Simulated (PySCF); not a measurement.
# [C5H3]+ (SMILES C#C[c+]1cc1): HF/STO-3G

What is the vertical ionisation energy of [C5H3]+ at HF/STO-3G? Input form: a Python script.

Program for the calculation: PySCF 2.14.0.

### Step 1. The molecule

[C5H3]+ has 8 atoms, charge +1, and is taken as a singlet. SMILES: `C#C[c+]1cc1`. The coordinates come from a GFN2-xTB relaxation.

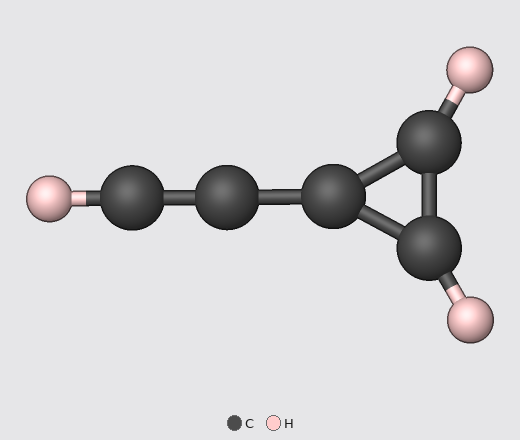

The structure, seen from a chosen angle (carbon dark grey, hydrogen pink).

### Step 2. A single-point energy at HF/STO-3G

Input file input.py:

```python
from pyscf import gto

system = gto.M(
    atom='''
C     -0.862560     1.875480     1.159810
C     -0.425870     0.914430     0.566020
C      0.071760    -0.159740    -0.099560
C      1.146870    -0.968630    -0.486750
C     -0.105080    -1.287640    -0.909580
H     -1.252070     2.710290     1.679100
H      2.198040    -1.162780    -0.452860
H     -0.771090    -1.921400    -1.456180
''',
    spin=0,
    basis='sto-3g',
    max_memory=1860,
    verbose=3,
    charge=1,
)

mf = system.RHF()
mf.conv_tol = 1e-10
mf.kernel()
if not mf.converged:
    mf = mf.newton().run(mf.mo_coeff, mf.mo_occ)

etot = mf.e_tot
print(f'total energy: {etot:.8f} hartree')
```

Command:

```bash
$ OMP_NUM_THREADS=1 python input.py
```

The log of the run:

```text
converged SCF energy = -188.358300568995
total energy: -188.35830057 hartree
```

Wall time 0.88 s (1 thread of Arm Neoverse V1, shared host); peak memory 0.12 GiB.

### Step 3. Doublet [C5H3]2+, same level

Input file calc.py:

```python
from pyscf import gto, scf

system = gto.M(
    atom='''
C   -0.862560   1.875480   1.159810
C   -0.425870   0.914430   0.566020
C    0.071760  -0.159740  -0.099560
C    1.146870  -0.968630  -0.486750
C   -0.105080  -1.287640  -0.909580
H   -1.252070   2.710290   1.679100
H    2.198040  -1.162780  -0.452860
H   -0.771090  -1.921400  -1.456180
''',
    verbose=4,
    charge=2,
    max_memory=1860,
    spin=1,
    basis='sto-3g',
)

mf = scf.UHF(system)
mf.conv_tol = 1e-10
mf.kernel()
if not mf.converged:
    mf = mf.newton().run(mf.mo_coeff, mf.mo_occ)

e_tot = mf.e_tot
print('E = %.10f Eh' % e_tot)
```

Command:

```bash
$ OMP_NUM_THREADS=1 python calc.py
```

The log of the run:

```text
PySCF version 2.14.0

[... 128 lines left out ...]
converged SCF energy = -187.828748454682  <S^2> = 0.77042792  2S+1 = 2.0203247
E = -187.8287484547 Eh
```

Run time: 0.7 s. Hardware: 1 thread of Arm Neoverse V1, shared host; peak memory 0.099 GiB.

### Step 4. Results

At HF/STO-3G:

```
                                            quantity          value
                       singlet [C5H3]+: total energy  -188.35830 Eh
                        singlet [C5H3]+: HOMO energy      -15.58 eV
                        singlet [C5H3]+: LUMO energy       -2.05 eV
                      singlet [C5H3]+: HOMO–LUMO gap       13.53 eV
                      doublet [C5H3]2+: total energy  -187.82875 Eh
doublet [C5H3]2+: HOMO energy (highest over α and β)      -24.40 eV
 doublet [C5H3]2+: LUMO energy (lowest over α and β)      -13.30 eV
                              doublet [C5H3]2+: ⟨S²⟩          0.770
vertical ionisation energy (to the doublet dication)      14.410 eV
```

In words: Removing an electron at fixed nuclei costs 14.41 eV (1390 kJ/mol). −ε(HOMO) before ionisation, 15.58 eV, is 1.17 eV above this ionisation energy. In a minimal basis such a difference can be off by several eV, whatever the method.
